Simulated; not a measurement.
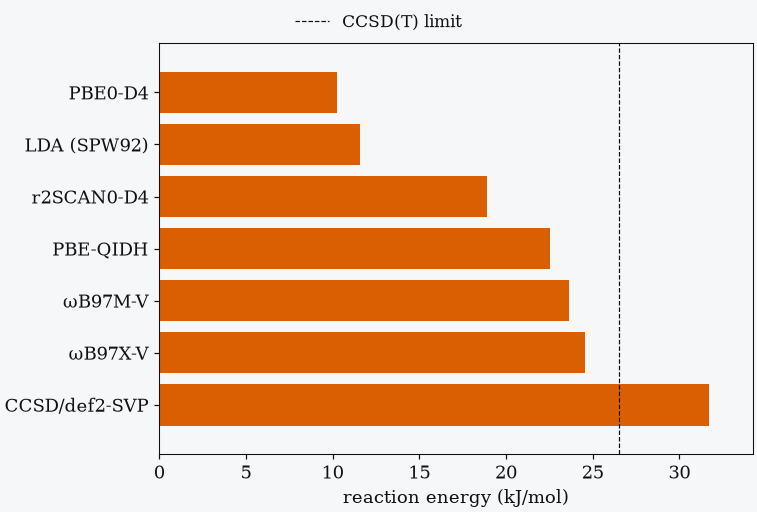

Electronic reaction energy of GaBNH₅ (B[NH][GaH2]) + SiPH₅ ([SiH3]P) → GaSiPH₆ (P[SiH2][GaH2]) + BNH₄ (BN) (SMILES in brackets) at several levels (functionals in def2-TZVPP unless a basis is named), isolated molecules at PBE0-D4 triple-zeta geometries, minima by their frequencies, no zero-point or thermal terms. The line is frozen-core CCSD(T) at the basis limit (MP2 extrapolated from triple and quadruple zeta, plus CCSD(T) less MP2 in a smaller set). PBE-QIDH holds a correlation term that converges slowly with the basis, so part of the distance to the limit is basis error. No dispersion term is added to PBE-QIDH. The distance of CCSD/def2-SVP to the limit includes basis error.

Q: Which level comes closest to the line (CCSD(T) limit), and which misses most?

A: Closest ωB97X-V (24.6 kJ/mol), against 26.5 kJ/mol; farthest PBE0-D4 (10.2 kJ/mol).

Q: Give the values.

A:
```tsv
level	kJ/mol	less CCSD(T) limit
PBE0-D4	10.2	−16.2
LDA (SPW92)	11.6	−14.9
r2SCAN0-D4	18.9	−7.6
PBE-QIDH	22.5	−4.0
ωB97M-V	23.6	−2.9
ωB97X-V	24.6	−1.9
CCSD/def2-SVP	31.7	5.2
CCSD(T) limit	26.5	0.0
```

Caveats: no scalar relativity up to krypton; outer-core shells are correlated without core-valence functions, which makes the correlated values less sure.
